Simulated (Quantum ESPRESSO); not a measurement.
# Dipole at the next field: 2H-LaI2, 1 layer

How the rows were computed: Quantum ESPRESSO 7.5, PBE, GBRV ultrasoft; sawtooth field along the normal with dipole correction, ions clamped, threshold 1e-9 Ry; cell area 16.358 Å².

| field (V/Å) | dipole (e Å a cell) |
| --- | --- |
| 0 | 0.00000 |
| 0.1 | 0.05423 |
| 0.2 | 0.10843 |

To predict: What is the dipole at 0.4 V/Å, and what electrostatic thickness 4πα/A follows from the rows?

By hand: The slope is (0.10843 − (0.00000))/0.2 = 0.5421 e Å²/V, so 4πα/A = 180.95 × 0.5421/16.358 = 6.00 Å. Linear response gives p = 0.00000 + 0.5421 × (0.4) = 0.21686 e Å; a parabola through the three rows gives 0.21674.

**The withheld run.** p = 0.21696 e Å. The line misses by 0.0 % of the induced dipole and the parabola by 0.1 %. The response is linear over this range.

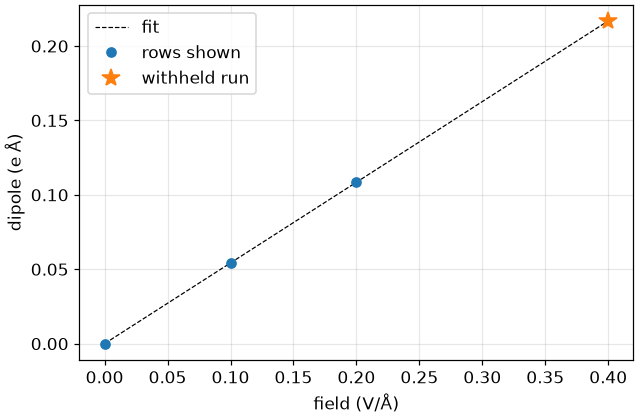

The rows shown, the fit and the withheld run.

Caveats: Electrons alone respond; local and semilocal functionals tend to overscreen.

Wall times in the study that this comes from, which may hold more runs than are used here (Quantum ESPRESSO's pw.x, SCF, PBE, LaI2, 3 atoms, k-mesh 6×6×1, cutoff 40 Ry): 4 runs, 31 to 49 s each, on 4 MPI ranks of Arm Neoverse V2, shared host.
